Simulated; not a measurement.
# HO: single-point calculation

The run: single-point calculation of HO, multiplicity 2. Method and program: BLYP/def2-TZVPP, UKS.

The geometry was optimised with PBE0/def2-SVP.

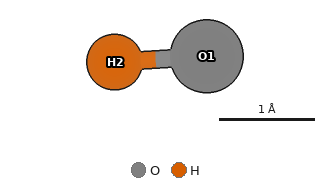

The input geometry (ball-and-stick view, seen at a tilt; atoms are numbered from 1 in the order of the input).

### Summary

- outcome: converged
- total energy: −75.756405 hartree
- basis functions: 45
- ⟨S²⟩: 0.752
- SCF solution under orbital rotations: stable
- hardware: 1 thread of Arm Neoverse N1, 24 GiB of memory available, shared host
- wall time: 0.79 s
- peak memory: 0.086 GiB

### Input
```yaml
crystal:
  periodic: [false, false, false]
  atoms:
    - {symbol: O, position_ang: [0.615718, 0.149343, 1.593604]}
    - {symbol: H, position_ang: [0.983982, 0.973757, 1.222196]}
basis:
  gaussian:
    orbitals: def2-TZVPP
magnetization:
  spin_polarized: true
  initial_magnetization: 1
hamiltonian:
  xc: {name: BLYP}
```

Launch command:
```bash
dft run input.yaml --threads 1 --pin off --max-ram 3480MiB --events-out events.jsonl --progress --plain --runs-dir runs
```

### Log
```
Functional definition: BLYP
  name "BLYP"
  parameter beta = 0.0042
  parameter a = 0.04918
  parameter b = 0.132
  parameter c = 0.2533
  parameter d = 0.349
  exchange = b88_x(beta = beta)
  correlation = lyp_c(a = a, b = b, c = c, d = d)
210 factors; their error is unknown
mean field evaluation 1: about -2059.5216 eV, gradient 2.4e1 eV
mean field evaluation 2: about -2055.7143 eV, gradient 4.1e1 eV
mean field evaluation 4: about -2061.4390 eV, gradient 3.2e-1 eV
mean field evaluation 8: about -2061.4366 eV, gradient 2.3e-3 eV
mean field evaluation 16: about -2061.4417 eV, gradient 2.0e-1 eV
mean field -2061.43662795 eV, -75.7563987853 hartree, gradient 2.5e-6 eV, S^2 0.751975; 2 other end points of the search recorded, 0 dependent functions left out
reference -2061.43679781 eV, -75.7564050274 hartree; 5, 4 occupied and 40, 41 virtual orbitals, 210 factors
Total energy: -2061.43679781 eV, -75.7564050274 hartree
```
